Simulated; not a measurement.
# Which axis? Three views of Cd₂SeS

Cd₂SeS, tetragonal, space group P4̄m2 (No. 115), with a = 4.288 Å and c = 6.054 Å. This is the relaxed structure, by PBE.

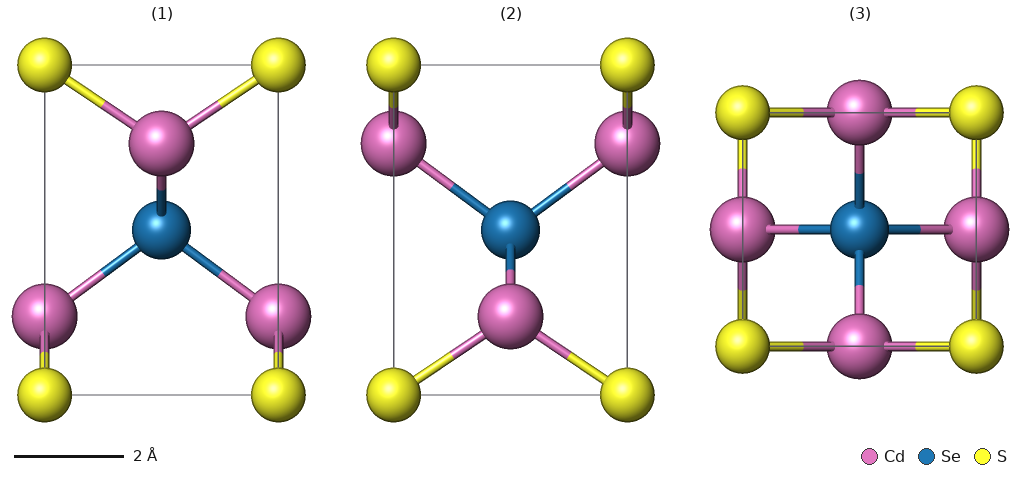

## Read from the plot

1. Which panel looks down c?

## Answers

1. Panel (3). Down c the outline of a tetragonal cell is a square, 4.29 Å on a side. The other two show rectangles of 4.29 by 6.05 Å.

Atoms that lie behind one another merge in such a view: the 13 balls drawn show at 8 places down a, 8 places down b and 9 places down c.

The structure was constructed for the calculation and doesn't come from an experiment.

Cost of the run (cell relaxation, PBE, Cd2SeS, 4 atoms, k-mesh 6×6×6, cutoff 420 eV): 43 s of wall time on 2 threads of Intel Xeon Platinum 8259CL at 2.50GHz (Skylake/Cascade Lake), shared host.
